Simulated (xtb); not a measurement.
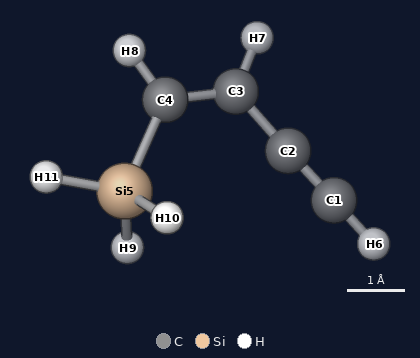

Fig. 1: The structure (ball-and-stick view, seen at a tilt; atoms are numbered from 1 in the order of the input).

# Frequency calculation, with input and output: C4H6Si (part 1 of 2)

System: C4H6Si.
Method: GFN2-xTB (xtb 6.7.1).

The geometry was optimised with GFN2-xTB.

**Input file (coord)**
```
$coord
      0.779814382588      3.699346758829      2.825896446765  c
      1.034379388836      1.495359179678      2.340463599872  c
      1.369257755381     -1.094737241257      1.828820251629  c
      0.425282864347     -2.235867258873     -0.215088627505  c
     -1.486647542243     -0.583641913591     -2.717407269951  si
      0.547396966520      5.625317830525      3.234757591089  h
      2.464883167917     -2.114584636195      3.233056837577  h
      0.792305472272     -4.237786423518     -0.429893796091  h
     -3.783987591951      0.479045572593     -1.598576020605  h
      0.014059562367      1.436399724589     -3.868798500424  h
     -2.156744426035     -2.468832695517     -4.633230512357  h
$end
```

**File xtb.inp**
```
$symmetry
   desy=0.1
$end
```

Command:
```bash
xtb coord --input xtb.inp --hess -P 1 > out.txt 2> xtb.err
```

**The program's output**
```
* xtb version 6.7.1
   ID    Z sym.   atoms
    1    6 c      1-4
    2   14 si     5
    3    1 h      6-11

           -------------------------------------------------
          |                Calculation Setup                |
           -------------------------------------------------

          program call               : xtb coord --input xtb.inp --hess -P 1
          coordinate file            : coord
          omp threads                :                     1

           -------------------------------------------------
          |                 G F N 2 - x T B                 |
           -------------------------------------------------

      * Hamiltonian:
        H0-scaling (s, p, d)           1.850000    2.230000    2.230000
        zeta-weighting                 0.500000
      * Dispersion:
        s8                             2.700000
        a1                             0.520000
        a2                             5.000000
        s9                             5.000000
      * Repulsion:
        kExp                           1.500000    1.000000
        rExp                           1.000000
      * Coulomb:
        alpha                          2.000000
        third order                    shell-resolved
        anisotropic                    true
        a3                             3.000000
        a5                             4.000000
        cn-shift                       1.200000
        cn-exp                         4.000000
        max-rad                        5.000000

          ...................................................
          :                      SETUP                      :
          :.................................................:
          :  # basis functions                  32          :
          :  # atomic orbitals                  31          :
          :  # shells                           17          :
          :  # electrons                        26          :
          :  max. iterations                   250          :
          :  Hamiltonian                  GFN2-xTB          :
          :  restarted?                      false          :
          :  GBSA solvation                  false          :
          :  PC potential                    false          :
          :  electronic temp.          300.0000000     K    :
          :  accuracy                    1.0000000          :
          :  -> integral cutoff          0.2500000E+02      :
          :  -> integral neglect         0.1000000E-07      :
          :  -> SCF convergence          0.1000000E-05 Eh   :
          :  -> wf. convergence          0.1000000E-03 e    :
          :  Broyden damping             0.4000000          :
          :  net charge                          0          :
          :  unpaired electrons                  0          :
          ...................................................

 iter      E             dE          RMSdq      gap      omega  full diag
   1    -13.4661244 -0.134661E+02  0.741E+00    3.78       0.0  T
   2    -13.5211919 -0.550675E-01  0.399E+00    3.59       1.0  T
   3    -13.5091998  0.119921E-01  0.206E+00    3.76       1.0  T
   4    -13.5215255 -0.123257E-01  0.101E+00    3.72       1.0  T
   5    -13.5249579 -0.343239E-02  0.530E-01    3.73       1.0  T
   6    -13.5253300 -0.372091E-03  0.354E-01    3.71       1.0  T
   7    -13.5261019 -0.771868E-03  0.134E-01    3.71       1.0  T
   8    -13.5261215 -0.195910E-04  0.497E-02    3.71       1.0  T
   9    -13.5261224 -0.944115E-06  0.139E-02    3.71       2.2  T
  10    -13.5261227 -0.299498E-06  0.292E-03    3.71      10.3  T
  11    -13.5261228 -0.195419E-07  0.104E-03    3.71      29.1  T
  12    -13.5261228 -0.633475E-09  0.170E-04    3.71     177.2  T
  13    -13.5261228  0.462528E-10  0.161E-04    3.71     187.4  T

   *** convergence criteria satisfied after 13 iterations ***

         #    Occupation            Energy/Eh            Energy/eV
      -------------------------------------------------------------
         1        2.0000           -0.7152547             -19.4631
       ...           ...                  ...                  ...
         7        2.0000           -0.4620154             -12.5721
         8        2.0000           -0.4539254             -12.3519
         9        2.0000           -0.4249627             -11.5638
        10        2.0000           -0.4222495             -11.4900
        11        2.0000           -0.4145548             -11.2806
        12        2.0000           -0.3964256             -10.7873
        13        2.0000           -0.3883342             -10.5671 (HOMO)
        14                         -0.2520959              -6.8599 (LUMO)
        15                         -0.1772742              -4.8239
        16                         -0.1684723              -4.5844
        17                         -0.1564523              -4.2573
        18                         -0.1451322              -3.9492
       ...                                ...                  ...
        31                          1.4392098              39.1629
      -------------------------------------------------------------
                  HL-Gap            0.1362383 Eh            3.7072 eV
             Fermi-level           -0.3202151 Eh           -8.7135 eV

 SCC (total)                   0 d,  0 h,  0 min,  0.004 sec
 SCC setup                      ...        0 min,  0.000 sec (  1.307%)
 Dispersion                     ...        0 min,  0.000 sec (  0.853%)
 classical contributions        ...        0 min,  0.000 sec (  0.241%)
 integral evaluation            ...        0 min,  0.001 sec ( 18.533%)
 iterations                     ...        0 min,  0.002 sec ( 48.153%)
 molecular gradient             ...        0 min,  0.001 sec ( 29.833%)
 printout                       ...        0 min,  0.000 sec (  0.939%)

         :::::::::::::::::::::::::::::::::::::::::::::::::::::
         ::                     SUMMARY                     ::
         :::::::::::::::::::::::::::::::::::::::::::::::::::::
         :: total energy             -13.239764185550 Eh    ::
         :: gradient norm              0.000098557345 Eh/a0 ::
         :: HOMO-LUMO gap              3.707232001393 eV    ::
         ::.................................................::
         :: SCC energy               -13.526113805564 Eh    ::
         :: -> isotropic ES            0.012254389420 Eh    ::
         :: -> anisotropic ES          0.003242609594 Eh    ::
         :: -> anisotropic XC          0.016028871595 Eh    ::
         :: -> dispersion             -0.007133992161 Eh    ::
         :: repulsion energy           0.286349620013 Eh    ::
         :: add. restraining           0.000000000000 Eh    ::
         :: total charge              -0.000000000000 e     ::
         :::::::::::::::::::::::::::::::::::::::::::::::::::::

           -------------------------------------------------
          |                Numerical Hessian                |
           -------------------------------------------------
step length          :   0.00500
SCC accuracy         :   0.30000
Hessian scale factor :   1.00000
frozen atoms in %    :   0.00000    0
RMS gradient         :   0.00010
estimated CPU  time      0.00 min

writing file <hessian>.

 projected vibrational frequencies (cm⁻¹)
eigval :       -0.00    -0.00    -0.00     0.00     0.00     0.00
eigval :       26.25   100.74   210.74   258.61   375.09   494.04
eigval :      550.62   581.52   623.61   680.56   743.32   757.69
eigval :      786.99   789.02   795.12   920.70   986.51  1186.80
eigval :     1330.28  1621.70  2242.98  2244.65  2250.23  2256.74
eigval :     2999.09  3041.17  3393.17
           -------------------------------------------------
          |                Property Printout                |
           -------------------------------------------------

    * Orbital Energies and Occupations

         #    Occupation            Energy/Eh            Energy/eV
      -------------------------------------------------------------
         1        2.0000           -0.7152562             -19.4631
         2        2.0000           -0.6176416             -16.8069
         3        2.0000           -0.6018810             -16.3780
         4        2.0000           -0.5546852             -15.0938
         5        2.0000           -0.5123051             -13.9405
         6        2.0000           -0.4984938             -13.5647
         7        2.0000           -0.4620157             -12.5721
         8        2.0000           -0.4539257             -12.3519
         9        2.0000           -0.4249633             -11.5638
        10        2.0000           -0.4222503             -11.4900
        11        2.0000           -0.4145551             -11.2806
        12        2.0000           -0.3964263             -10.7873
        13        2.0000           -0.3883344             -10.5671 (HOMO)
        14                         -0.2520964              -6.8599 (LUMO)
        15                         -0.1772755              -4.8239
        16                         -0.1684739              -4.5844
        17                         -0.1564537              -4.2573
        18                         -0.1451328              -3.9493
        19                         -0.1052813              -2.8648
        20                         -0.0699704              -1.9040
        21                         -0.0319911              -0.8705
        22                          0.0767263               2.0878
        23                          0.1785355               4.8582
        24                          0.2218599               6.0371
       ...                                ...                  ...
        31                          1.4392095              39.1629
      -------------------------------------------------------------
                  HL-Gap            0.1362381 Eh            3.7072 eV
             Fermi-level           -0.3202154 Eh           -8.7135 eV

     #   Z          covCN         q      C6AA      α(0)
     1   6 c        1.909    -0.101    33.906     9.404
     2   6 c        1.975    -0.022    31.640     9.084
     3   6 c        2.903    -0.008    28.225     8.711
     4   6 c        2.797    -0.135    31.438     9.185
     5  14 si       3.648     0.442    98.985    19.076
     6   1 h        0.928     0.076     2.026     2.226
     7   1 h        0.925     0.037     2.489     2.467
     8   1 h        0.925     0.021     2.712     2.575
     9   1 h        0.918    -0.100     5.564     3.689
    10   1 h        0.918    -0.100     5.564     3.689
    11   1 h        0.918    -0.109     5.900     3.799

 Mol. C6AA /au·bohr⁶  :       1931.467954
 Mol. C8AA /au·bohr⁸  :      59681.472159
 Mol. α(0) /au        :         73.905729

Wiberg/Mayer (AO) data.
largest (>0.10) Wiberg bond orders for each atom

 ---------------------------------------------------------------------------
     #   Z sym  total        # sym  WBO       # sym  WBO       # sym  WBO
```

Time and hardware: the xtb run behind this (11 atoms in its input) took 0.22 s (wall time) on one thread of Intel Xeon 6975P-C (Granite Rapids). The host was shared with other jobs.
